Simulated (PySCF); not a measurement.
**Run report: C4H4F2O, excited-state calculation**

System: C4H4F2O.
Method: TDDFT wB97X/pcSseg-1, vertical, gas phase, core orbitals frozen in the response (PySCF 2.14.0).

Some settings of this run were made unusual or wrong on purpose. The geometry comes from this level: GFN2-xTB.

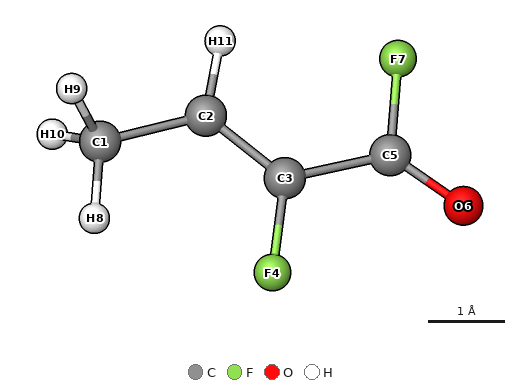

Fig. 1: The structure (ball-and-stick view, seen at a tilt; atoms are numbered from 1 in the order of the input). Bond lengths as drawn: C–C 1.34 to 1.48 Å, C–F 1.35 to 1.37 Å, C–H 1.08 to 1.09 Å and C–O 1.18 Å.

**Input**
```
{"job": {"kind": "uv", "xc": "wB97X", "basis": "pcSseg-1", "nstates": 12, "ntriplets": 5, "tda": false, "grid": 0, "scf": {"max_cycle": 59}}, "charge": 0, "multiplicity": 1}
C     -1.742583     0.200571     0.174512
C     -0.283979     0.446393     0.109417
C      0.633327    -0.491428    -0.146391
F      0.273098    -1.772312    -0.366837
C      2.081025    -0.284159    -0.222982
O      2.947462    -1.054655    -0.440377
F      2.385705     1.034245     0.003762
H     -1.977916    -0.843638    -0.011263
H     -2.119313     0.487835     1.155838
H     -2.251511     0.823713    -0.560624
H      0.060108     1.456104     0.278980
```

The first line tells a small driver script what to run in PySCF; the rest is the geometry in Å.

Hardware: 1 CPU thread, shared host.

Run as:
```bash
OMP_NUM_THREADS=1 python <driver script> task.json out
```

**Log**
```
final grid: 10088 points
cycle   1  E = -429.2903049865  dE =  1.349e+00  |g| = 1.079e+00  |ddm| = 2.944e+00
cycle   2  E = -429.1367359936  dE =  1.536e-01  |g| = 1.510e+00  |ddm| = 1.500e+00
cycle   3  E = -429.5122213506  dE = -3.755e-01  |g| = 1.254e-01  |ddm| = 8.865e-01
cycle   4  E = -429.5141028703  dE = -1.882e-03  |g| = 7.981e-02  |ddm| = 1.168e-01
cycle   5  E = -429.5151036386  dE = -1.001e-03  |g| = 9.215e-03  |ddm| = 4.966e-02
cycle   6  E = -429.5151380584  dE = -3.442e-05  |g| = 2.547e-03  |ddm| = 1.535e-02
cycle   7  E = -429.5151417552  dE = -3.697e-06  |g| = 9.936e-04  |ddm| = 5.003e-03
cycle   8  E = -429.5151422375  dE = -4.824e-07  |g| = 4.570e-04  |ddm| = 1.944e-03
cycle   9  E = -429.5151422978  dE = -6.030e-08  |g| = 1.431e-04  |ddm| = 5.642e-04
cycle  10  E = -429.5151423073  dE = -9.439e-09  |g| = 4.230e-05  |ddm| = 2.574e-04
cycle  11  E = -429.5151423079  dE = -6.318e-10  |g| = 2.276e-05  |ddm| = 7.273e-05
converged SCF energy = -429.5151423079

Static polarisability (au): isotropic 47.187, principal 27.270 41.075 73.217

Singlet excitations
state   eV       nm        f      main configurations
  1   5.6484    219.5   0.00021   H-1->L 0.91
  2   6.1946    200.1   0.47713   H->L 0.98
  3   7.9962    155.1   0.00178   H-3->L 0.71, H-4->L 0.24
  4   8.4512    146.7   0.00042   H->L+1 0.70, H->L+5 0.13
  5   8.5685    144.7   0.00036   H-4->L 0.52, H-3->L 0.18, H-5->L 0.11
  6   8.7547    141.6   0.07026   H-2->L 0.88
  7   9.2851    133.5   0.00164   H-7->L 0.69, H-5->L 0.13
  8   9.6139    129.0   0.00625   H-5->L 0.57, H-7->L 0.20, H-4->L 0.11
  9   9.8570    125.8   0.01951   H->L+2 0.32, H->L+3 0.26, H->L+5 0.23
 10   9.8696    125.6   0.03972   H->L+2 0.60, H->L+3 0.15, H->L+5 0.12
 11  10.2439    121.0   0.02997   H->L+3 0.53, H->L+5 0.23, H->L+1 0.12
 12  10.4411    118.7   0.08355   H-6->L 0.79, H-8->L 0.16

Triplet excitations (Tamm-Dancoff, eV): 3.6927 5.1637 6.5006 7.6707 8.1225
```

**What the run reported**

| quantity | value |
| --- | --- |
| outcome | converged |
| total energy | −429.515142 hartree |
| HOMO | −10.57 eV |
| LUMO | 0.18 eV |
| dipole moment | 4.13 D |
| mean polarisability | 47.19 a.u. |
| lowest singlet excitation | 5.65 eV |
| wall time | 21 s |
| peak memory | 0.7 GiB |

Some settings of this run were drawn to be unusual or wrong; see grid = 0. It converged; results that depend on the unusual settings are not reference values.

Hardware used: one thread of Arm Neoverse V2. The machine was shared with other jobs.
